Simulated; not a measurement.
# Breaking a chain at one bond: linear Sn chain

Runs of a linear Sn chain, by PBEsol; each point is a run of its own. Spin–orbit coupling is left out. Both spins are treated alike. The vertical scale is logarithmic.

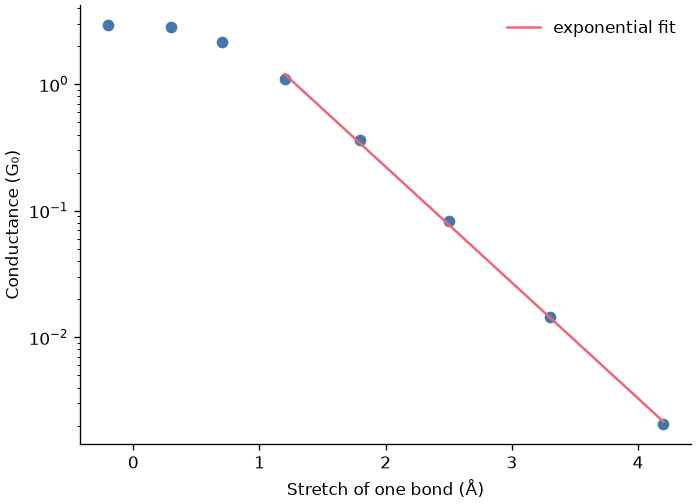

With the bond near its usual length the chain conducts 2.94 G₀; stretched by 4.2 Å it has 0.0021 G₀ left. Beyond 0.9 Å of stretch the conductance falls by a factor e for every 0.47 Å, which is a decay of β = 2.11 per Å.

| Stretch of one bond (Å) | Conductance (G₀) |
| --- | --- |
| −0.2 | 2.94 |
| 0.3 | 2.83 |
| 0.7 | 2.15 |
| 1.2 | 1.09 |
| 1.8 | 0.362 |
| 2.5 | 0.0830 |
| 3.3 | 0.0144 |
| 4.2 | 0.00206 |

Unless a measurement is named, the values are calculated.

Wall times in the study that this comes from, which may hold more runs than are used here (SCF, transmission and DOS, PBEsol, Sn, 12 atoms, k-mesh 1×1×4, cutoff 420 eV): 8 runs, 39 to 60 s each, on 4 threads of Arm Neoverse V1, shared host.
